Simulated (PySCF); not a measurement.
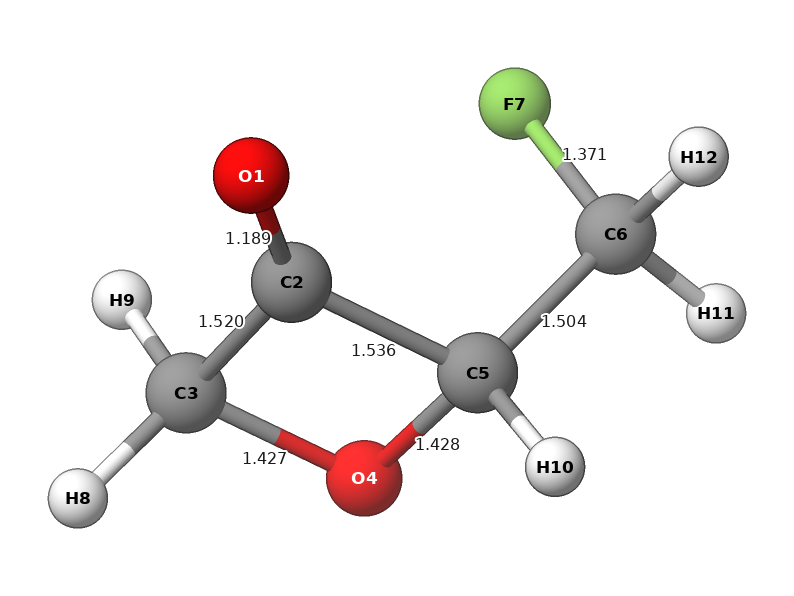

Bond lengths are marked in Å; every bond is drawn as one stick. The computed structure is the end point of a PBE0-D3(BJ)/def2-SVP optimisation. No frequency run is at hand to confirm it as a minimum.

Question: Which of the marked bonds are single, double, triple or aromatic?

Answer: O1–C2 double; C2–C3 single; C2–C5 single; C3–O4 single; O4–C5 single; C5–C6 single; C6–F7 single.

Question: Write the SMILES.

Answer: O=C1CO[C@H]1CF

Time and hardware: the PBE0-D3(BJ)/def2-SVP geometry optimisation behind this took 49 s of wall time on one thread of Arm Neoverse V2. Shared host.
